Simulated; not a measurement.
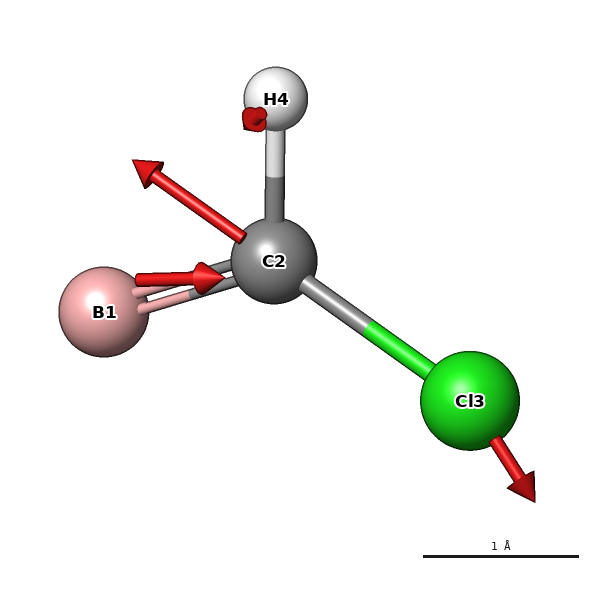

Arrows show the forces on the atoms, 1 Å of arrow for 1 eV/Å; forces under a tenth of the largest aren't drawn. State: neutral, doublet. Level of theory: PBE0-D4/def2-TZVPP.

Q: On which atom is the force largest, and how large is it?

A: On C2: 0.91 eV/Å.

List the force components in the frame of the picture (x right, y up, z towards the viewer), in eV/Å.

| atom | Fx | Fy | Fz |
| --- | --- | --- | --- |
| B1 | 0.57 | 0.02 | 0.34 |
| C2 | −0.72 | 0.51 | −0.22 |
| Cl3 | 0.27 | −0.42 | 0.04 |
| H4 | −0.11 | −0.11 | −0.17 |

Run time: the PBE0-D4/def2-TZVPP run behind this (4 atoms in its input) took 1.9 s of wall time on 4 threads (processor not recorded). The program was a development build.
